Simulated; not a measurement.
**What Be4P2O (built on the sites of a database entry of Ca4Sb2O) distorts into**

Aim: this structure of Be4P2O (built on the sites of a database entry of Ca4Sb2O) is to be tested for unstable modes, and one is followed downhill.

Program: an electronic-structure code. Level of theory: DFT PBEsol, scalar-relativistic, plane waves, PAW. Results are calculated unless marked as measured.

The structure was built from a prototype and need not be the compound's stable phase.

### Step 1. Starting point

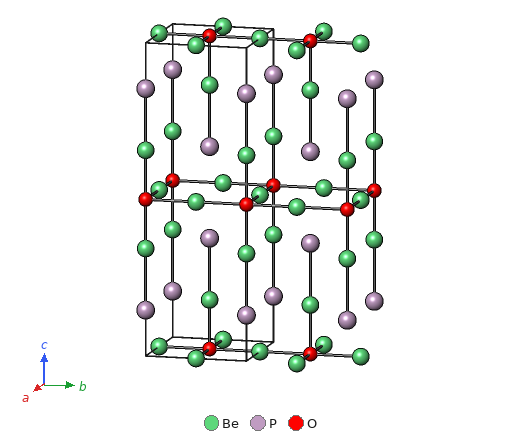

The cell as given, slightly off an axis (beryllium green, phosphorus pink, oxygen red). 1×2×1 cells are drawn. This picture shows the conventional cell, with its axes. Some periodic images of atoms are drawn too.

### Step 2. Zone-centre response

The cell comes from relaxations at this level that are not shown. The zone centre is the only wavevector solved here; it holds the modes that light can see, as far as symmetry allows. No field response is asked, since the mesh shows no gap.

Input file input.yaml:

```yaml
crystal:
  lattice:
    - [-1.7913590676, 1.7913590676, 5.4716745197]
    - [1.7913590676, -1.7913590676, 5.4716745197]
    - [1.7913590676, 1.7913590676, -5.4716745197]
  atoms:
    - { symbol: Be, position: [0.5, 0.0, 0.5] }
    - { symbol: Be, position: [0.0, 0.5, 0.5] }
    - { symbol: Be, position: [0.343050778, 0.343050778, 0.0] }
    - { symbol: Be, position: [0.656949222, 0.656949222, 0.0] }
    - { symbol: P, position: [0.1462780517, 0.1462780517, 0.0] }
    - { symbol: P, position: [0.8537219483, 0.8537219483, 0.0] }
    - { symbol: O, position: [0.5, 0.5, 0.0] }
kpoints:
  mp_grid: { grid: [16, 16, 16] }
hamiltonian:
  xc: pbesol
scf:
  occupations: { method: methfessel_paxton, width: 0.2 }
output:
  eigenvalues: true
phonons:
  method: dfpt
```

Command:

```sh
dft run input.yaml --threads 8 --pin off --max-ram 14336MiB --backend cpu --events-out ev --progress --plain --runs-dir out
```

Numbers of over 12 decimals in the logs are rounded to 6 here.

The log of the run:

```text
zone centre: on kpoints.mp_grid the ground state, and the responses unless they are solved on pairs of k-points, stand on 621 of the mesh's 4096 k-points, reduced under 4 symmetry operations, with k and −k counted as one. Each operation leaves every solved displacement unchanged or reverses it
Engine: dft, x86_64-unknown-linux-gnu
Pseudopotentials: kind: paw
Pseudopotential: Be, paw, valence charge 2, recommended cutoff 420 eV (normal), Be.paw
Pseudopotential: P, paw, valence charge 5, recommended cutoff 420 eV (normal), P.paw
Pseudopotential: O, paw, valence charge 6, recommended cutoff 420 eV (normal), O.paw
Functional definition: PBEsol
  exchange = pbesol_x
  correlation = pbesol_c
Crystal: 7 atoms, lattice volume = 70.234 Å³
Basis set: ecut = 420 eV, 1355 PW (Γ), exchange–correlation on 90×90×90 points (8 copies of the dense FFT grid, shifted against one another)
Bands: 19, of which v1, the nominal top of the filled ones, is band 12 counted from 1 (11 counted from 0)
Symmetry: 16 space group operations
k-points: 621 of 4096 (irreducible under 4 space group operations, time reversal used)
Non-local potential: Be, projectors of the file, l = 0: 2, l = 1: 2, l = 2: 1
Non-local potential: P, projectors of the file, l = 0: 2, l = 1: 2, l = 2: 2
Non-local potential: O, projectors of the file, l = 0: 2, l = 1: 2, l = 2: 1
PAW form: soft (Blöchl's): semilocal exchange-correlation on the pseudo side does not see the compensation charge
PAW frozen core: Be, regenerated for the run's functional, and the local potential with it (the file was generated under x = pbe(κ = 0.804, μ = 0.219515), c = pbe(β = 0.066725))
PAW frozen core: P, regenerated for the run's functional, and the local potential with it (the file was generated under x = pbe(κ = 0.804, μ = 0.219515), c = pbe(β = 0.066725))
PAW frozen core: O, regenerated for the run's functional, and the local potential with it (the file was generated under x = pbe(κ = 0.804, μ = 0.219515), c = pbe(β = 0.066725))
PAW one-centre angular grid: Be, 110 points (default); XC on 64 Gauss nodes
PAW one-centre angular grid: P, 110 points (default); XC on 64 Gauss nodes
PAW one-centre angular grid: O, 110 points (default); XC on 64 Gauss nodes
Initial density: superposition of atomic densities (neutral atoms: chi_scale 0, normalization atom), corrected by the library's trained network
Initial wavefunctions: pseudopotential atomic-orbital guess
Functional: x = pbesol(κ = 0.804, μ = 0.123457), c = pbesol(β = 0.046)
SCF iter   1: F=—  HF=-2403.562745 eV  |F-HF|=—  |Δ(HF+E_count)|=         —  Δρ=9.95e-3  dr2=6.53e-2  ethr=1.77e-3  ⟨swp⟩=5.8  Hψ=66086  notcnv=0
preconditioner: auto → Kerker (q_TF=auto, 2.281 Å⁻¹)  [metal: Δε(μ)=0.064 eV  Ē_g=10.103 eV  σ=0.200 eV  W_gap=0.26  n_scr=10 (ndim 8)  ℏωp=20.8 eV  f_vac=0.000  D(μ)=0.05/eV (n_scr^D=0)]
SCF iter   2: F=—  HF=-2403.546091 eV  |F-HF|=—  |Δ(HF+E_count)|=   1.67e-2  S|Δr|=    0.00e0  Δρ=2.57e-3  dr2=7.94e-3  ethr=2.72e-4  ⟨swp⟩=2.7  Hψ=23673  notcnv=0
SCF iter   3: F=—  HF=-2403.544969 eV  |F-HF|=—  |Δ(HF+E_count)|=   1.12e-3  S|Δr|=    0.00e0  Δρ=1.36e-3  dr2=2.31e-3  ethr=3.31e-5  ⟨swp⟩=1.0  Hψ=10662  notcnv=0
SCF iter   4: F=—  HF=-2403.544539 eV  |F-HF|=—  |Δ(HF+E_count)|=   4.30e-4  S|Δr|=    0.00e0  Δρ=1.47e-4  dr2=1.09e-5  ethr=9.64e-6  ⟨swp⟩=2.1  Hψ=13738  notcnv=0
SCF iter   5: F=—  HF=-2403.544539 eV  |F-HF|=—  |Δ(HF+E_count)|=   5.08e-7  S|Δr|=    0.00e0  Δρ=2.48e-5  dr2=8.82e-7  ethr=4.52e-8  ⟨swp⟩=2.2  Hψ=16981  notcnv=0
SCF iter   6: F=—  HF=-2403.544520 eV  |F-HF|=—  |Δ(HF+E_count)|=   1.92e-5  S|Δr|=    0.00e0  Δρ=5.02e-6  dr2=3.46e-8  ethr=3.67e-9  ⟨swp⟩=2.3  Hψ=14733  notcnv=0
SCF iter   7: F=—  HF=-2403.544520 eV  |F-HF|=—  |Δ(HF+E_count)|=   6.92e-9  S|Δr|=    0.00e0  Δρ=1.33e-6  dr2=2.15e-9  ethr=1.44e-10  ⟨swp⟩=2.7  Hψ=17929  notcnv=0
SCF iter   8: F=—  HF=-2403.544520 eV  |F-HF|=—  |Δ(HF+E_count)|=  4.46e-10  S|Δr|=    0.00e0  Δρ=2.80e-7  dr2=6.39e-11  ethr=8.95e-12  ⟨swp⟩=2.6  Hψ=17018  notcnv=0
SCF iter   9: F=-2403.544520 eV  HF=-2403.544520 eV  |F-HF|=2.27e-12  |Δ(HF+E_count)|=  9.55e-12  S|Δr|=    0.00e0  Δρ=5.13e-8  dr2=3.38e-12  ethr=1.00e-12  ⟨swp⟩=9.9  Hψ=62923  notcnv=0
SCF 1 converged in 9 iterations: F = -2403.544520 eV  dr2 = 3.38e-12
  greatest PAW one-centre occupation: 0.865 electrons in one spin orbital (limit 2), on the O atom at site 6 (counted from 0), in its partial waves of l = 0
DFPT response loops at Γ: preconditioner auto → Kerker (q_TF=auto, 2.281 Å⁻¹) (partly filled bands, converged f_vac=0.000); β = 1.00, the filter's whole step (`scf.mixing.beta` (0.50) is not read by the response loops under this deck's `scf.mixing.preconditioner`; to damp them name `kerker` or `kerker_dos`, under which they read `scf.mixing.beta`, and type it under 1.00, their step now; both keys bind the ground state too); Broyden in place of MSR1
SCF converged after 9 iterations
Stability not checked: this state was not tested for a lower state beside it, because cold or Methfessel-Paxton smearing, or corrected tetrahedra, fill the levels in a way that the test cannot read (fill_not_monotonic; see scf.lower_state_search)
Free energy (F): -2403.544520 eV
Harris-Foulkes:  -2403.544520 eV  (|F-HF|=2.27e-12)
Internal energy: -2403.544966 eV  (E = F + TS)
E sigma→0 (E₀):  -2403.544632 eV
Entropy (-TS):   0.000445 eV (0.064 meV/atom)
Fermi energy:    9.649881 eV
Step filling:    the computed levels leave a gap of 0.0010 eV = 0.0 smearing widths at the electron count; against every level under it full and every level over it empty, smearing changes F+E_penalty+E_count by +0.127 meV and its σ→0 estimate by +0.016 meV
--- Per-component energies (eV) ---
  E_band       = 42.221347
  E_kinetic    = 401.310451
  E_local      = -555.503683  (includes V_loc(G=0)·N_el)
  E_nonlocal   = 133.071311
  E_hartree    = 210.349769
  E_xc         = -275.312872
  E_vxc        = -300.956852  (∫ρ·V_xc dr)
  E_paw        = -1489.384309  (= ΣΔE_a)
  E_vpaw       = -56.401919  (= ΣTr[D̂ρ^β])
  E_aug_tail   = 0.002518  (compensation charges beyond the density's cutoff)
  E_ewald      = -828.243755
  E_core_change = 0.165605  (= ΣΔE_core)
  E_smearing   = 0.000445  (= −TS)
  E_closure    = 0.000000  (closes the sum)
  Σ components = -2403.544520   (vs F -2403.544520, Δ=0.00e0)
--- Band table (eV; the first three rows and the last of 621) ---
  k-point 0: bands = [... 8 lower, 6.5975, 8.0636, 8.4264, 8.4264, 10.6814, 11.1035, 12.8155, 13.2193, ... 3 higher]
  k-point 1: bands = [... 8 lower, 6.5366, 8.0846, 8.2431, 8.2675, 11.1282, 11.4393, 13.0147, 13.2512, ... 3 higher]
  k-point 2: bands = [... 8 lower, 6.3542, 7.2783, 7.8733, 8.8053, 12.1477, 12.2571, 13.2315, 13.2478, ... 3 higher]
  k-point 620: bands = [... 8 lower, 6.9889, 6.9889, 8.5431, 8.5431, 9.6091, 10.3408, 11.6627, 12.6729, ... 3 higher]
--- Phonons (Γ-DFPT): 9 representative perturbations + reference, on 621 of 4096 k-points (Σ response iterations 28) ---
  k mesh reduced under 4 symmetry operations, with k and −k counted as one. Each operation leaves every solved displacement unchanged or reverses it
  ASR residual: 1.374e-5 → 0.000e0 eV/Å²; symmetrization residual: 9.908e-7 eV/Å²
  ASR residual per site (eV/Å²): 1.37e-5 1.37e-5 8.52e-6 8.52e-6 1.56e-6 1.56e-6 1.03e-5
  Γ frequencies (cm⁻¹): -338.04 -338.04 -267.97 -267.97 0.00 0.00 0.00 143.47 160.62 160.62 239.61 239.61 351.16 351.16 361.00 373.03 430.85 430.85 483.98 601.64 613.99
  non-analytic LO–TO correction: not included (Born effective charges unavailable; polar crystals: no LO–TO splitting at Γ)
```

Wall time 4.7 min (8 threads of Intel Xeon Platinum 8259CL at 2.50GHz (Skylake/Cascade Lake), shared host); peak memory 3.3 GiB; 31 min of CPU time.

In the SCF lines HF is the Harris–Foulkes energy and dr2 the Hartree energy of the density residual, in eV; the loop may stop once dr2 is under the threshold and the program's other checks hold. Hψ counts applications of the Hamiltonian.

This step gave:

- volume per atom: 10.03 Å³
- gap on the k-mesh: 0 eV
- sum-rule residual before enforcement: 1.37e-5 eV/Å²
- point group: 4/mmm
- highest optical mode at the zone centre (no LO-TO term): 614.0 cm⁻¹
- lowest optical zone-centre mode: -338.0 cm⁻¹

Patterns of degenerate modes are one choice out of their space. The modes at Γ (shares of kinetic energy by element, %) (negative means imaginary):

```tsv
mode	frequency (cm⁻¹)	symmetry	Be %	P %	O %
1	-338.0	Eu	85	9	6
2	-338.0	Eu	85	9	6
3	-268.0	Eg	100	0	0
4	-268.0	Eg	100	0	0
5	0.0	acoustic	32	54	14
6	0.0	acoustic	32	54	14
7	0.0	acoustic	32	54	14
8	143.5	B2u	100	0	0
9	160.6	Eu	84	10	7
10	160.6	Eu	84	10	7
11	239.6	Eg	0	100	0
12	239.6	Eg	0	100	0
13	351.2	Eu	20	25	55
14	351.2	Eu	20	25	55
15	361.0	A1g	9	91	0
16	373.0	A2u	47	39	14
17	430.9	Eu	79	2	18
18	430.9	Eu	79	2	18
19	484.0	A2u	45	3	51
20	601.6	A1g	91	9	0
21	614.0	A2u	76	3	21
```

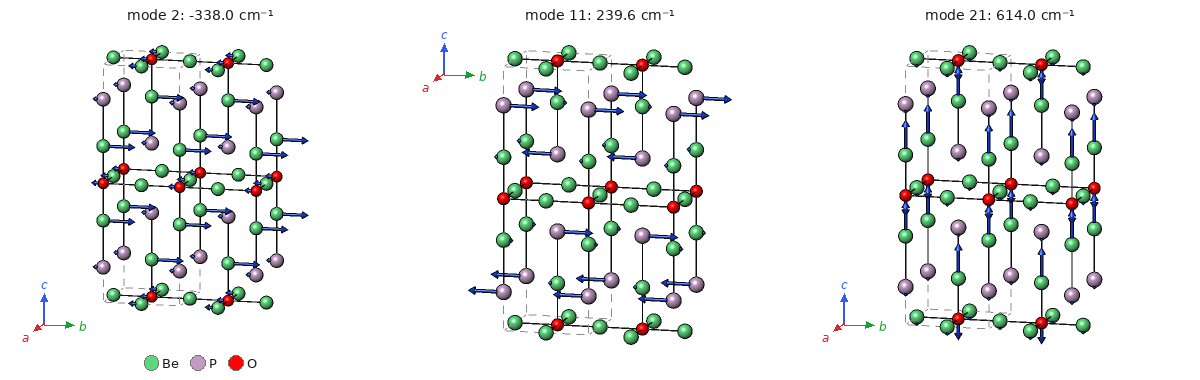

Displacement patterns of modes 2, 11 and 21 at Γ; arrows are exaggerated. 1×2×1 conventional cells are drawn. Some periodic images of atoms are drawn too.

Before it was imposed, the acoustic sum rule was missed by 1.4e-5 eV/Å². Small misses are needed for a sound result but don't prove that mesh and cutoff are converged. The lowest optical mode is imaginary, 338.0i cm⁻¹, so the energy falls along it.

### Step 3. The mode frozen in, largest atomic shift 0 Å

The mode followed lies at Γ with frequency 338.0i cm⁻¹ and is 2-fold degenerate, the softest among the wavevectors solved. At small amplitude the distorted cell has space group no. 42 by a symmetry search on the positions. The undistorted cell that holds it gives the zero of energy on the same k mesh.

Changes to input.yaml since step 2:

```diff
@@ -20,4 +20,4 @@
 output:
+  forces: true
+  stress: true
   eigenvalues: true
-phonons:
-  method: dfpt
```

The log of the run:

```text
[...]
k-point 0: bands = [... 8 lower, 6.5975, 8.0636, 8.4264, 8.4264, 10.6814, 11.1035, 12.8154, 13.2193, ... 3 higher]
  k-point 1: bands = [... 8 lower, 6.5366, 8.0846, 8.2431, 8.2675, 11.1282, 11.4392, 13.0147, 13.2512, ... 3 higher]
  k-point 2: bands = [... 8 lower, 6.3542, 7.2783, 7.8732, 8.8054, 12.1477, 12.2571, 13.2314, 13.2478, ... 3 higher]
  k-point 348: bands = [... 8 lower, 6.9889, 6.9889, 8.5431, 8.5431, 9.6091, 10.3408, 11.6627, 12.6729, ... 3 higher]
[key lines of the parts left out:]
SCF converged after 6 iterations
Free energy (F): -2403.544520 eV
Fermi energy:    9.649891 eV
P = ⅓ Tr σ = 0.0032 GPa (0.032 kbar)
```

Run time: 5.7 s. Hardware: 8 threads; peak memory 0.75 GiB.

Numbers from this step:

- pressure: 0.003206 GPa
- energy from the undistorted cell: 0 meV/atom

The run ends at a pressure of 0.00 GPa, with forces up to 4.6e-4 eV/Å.

### Step 4. The mode frozen in, largest atomic shift 0.32 Å

The atoms are moved along the unstable eigenvector, the largest shift by 0.32 Å, with the cell fixed.

input.yaml, the sections that differ from step 3:

```yaml
crystal:
  lattice:
    - [-1.7913590676, 1.7913590676, 5.4716745197]
    - [1.7913590676, -1.7913590676, 5.4716745197]
    - [1.7913590676, 1.7913590676, -5.4716745197]
  atoms:
    - { symbol: Be, position: [0.5188375633, 0.0036961621, 0.5225337254] }
    - { symbol: Be, position: [-0.0036961621, 0.4811624367, 0.4774662746] }
    - { symbol: Be, position: [0.279893655, 0.406207901, 0.0] }
    - { symbol: Be, position: [0.593792099, 0.720106345, 0.0] }
    - { symbol: P, position: [0.1578507409, 0.1347053625, 0.0] }
    - { symbol: P, position: [0.8652946375, 0.8421492591, 0.0] }
    - { symbol: O, position: [0.5178142753, 0.4821857247, 0.0] }
# kpoints, hamiltonian, scf, output: as in step 3
```

The log of the run:

```text
[...]
Crystal: 7 atoms, lattice volume = 70.234 Å³
Basis set: ecut = 420 eV, 1355 PW (Γ), FFT grids on a1+a3, a2+a3, a3, exchange–correlation on 48×48×90 points (8 copies of the dense FFT grid, shifted against one another)
Bands: 19, of which v1, the nominal top of the filled ones, is band 12 counted from 1 (11 counted from 0)
Symmetry: 4 space group operations
[...]
k-point 0: bands = [... 8 lower, 6.7829, 8.0456, 8.2906, 8.4707, 10.2541, 10.5943, 12.9248, 13.1422, ... 3 higher]
  k-point 1: bands = [... 8 lower, 6.8331, 7.8622, 8.1132, 8.4563, 10.6745, 10.8909, 13.2095, 13.2239, ... 3 higher]
  k-point 2: bands = [... 8 lower, 6.6594, 7.2610, 7.5149, 8.9620, 11.5655, 11.5970, 13.4612, 13.7438, ... 3 higher]
  k-point 620: bands = [... 8 lower, 6.7307, 7.0997, 8.2680, 8.6893, 9.6477, 9.8168, 11.2226, 12.6294, ... 3 higher]
[key lines of the parts left out:]
SCF converged after 6 iterations
Free energy (F): -2403.777608 eV
Fermi energy:    9.638245 eV
P = ⅓ Tr σ = 1.3899 GPa (13.899 kbar)
```

It took 14 s on 8 threads; peak memory 1 GiB.

Numbers from this step:

```
pressure                         : 1.390 GPa
gap on the k-mesh                : 0.04185 eV
energy from the undistorted cell : -33.29 meV/atom
```

The energy, extrapolated to zero smearing, is -33.29 meV/atom against the undistorted cell.

The run ends at a pressure of 1.39 GPa, with forces up to 0.28 eV/Å.

### Step 5. Energy along the mode, all amplitudes (two of the runs are shown above)

An imaginary frequency means negative curvature, so the energy should fall and then rise again as anharmonic terms take over.

Numbers from this step:

| Quantity | Value |
| --- | --- |
| depth at the lowest point sampled | 33.29 meV/atom |
| largest atomic shift at that point | 0.32 Å |

The energy from the parent by largest atomic shift:

```tsv
largest atomic shift (Å)	energy from the parent (meV/atom)
0.000	0
0.040	-1.06
0.080	-4.11
0.140	-11.6
0.220	-23.9
0.320	-33.3
0.450	-10.0
0.600	123
```

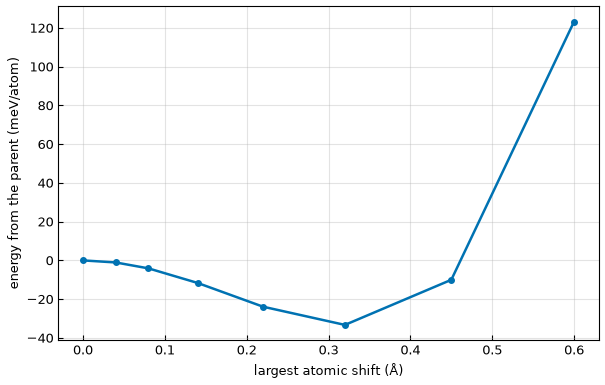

Energy from the parent against largest atomic shift.

Displacement at unit largest shift by atom:

```tsv
atom	x (Å)	y (Å)	z (Å)	size
Be1	0.041	0.211	0.000	0.215
Be2	-0.211	-0.041	0.000	0.215
Be3	0.707	-0.707	0.000	1.000
Be4	0.707	-0.707	0.000	1.000
P5	-0.130	0.130	0.000	0.184
P6	-0.130	0.130	0.000	0.184
O7	-0.199	0.199	0.000	0.281
```

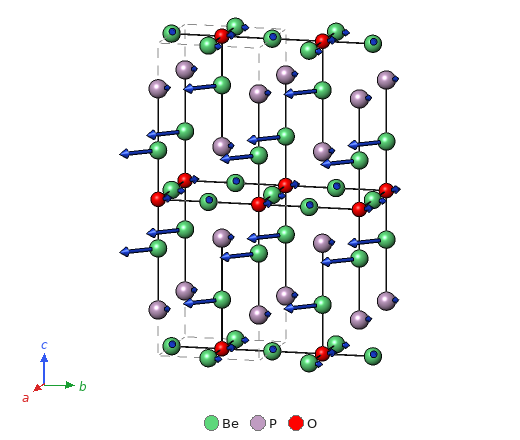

Displacement at unit largest shift as arrows, the longest 1.000 Å. 1×2×1 conventional cells are drawn. Some periodic images of atoms are drawn too.

The lowest of the steps tried is at 0.32 Å, 33.3 meV/atom below the parent; the bottom of the well need not coincide with a step.

(Part 1 of 3 ends here.)

[Logs are printed without paths, hosts, clocks, repeated set-up lines and the standing remarks that a program may print on its own settings, such as how far it seeks lower states.]

[Hosts, paths, dates, database ids (printed as entryN), source tags and the programs' standing remarks are cut or masked in the printed files.]
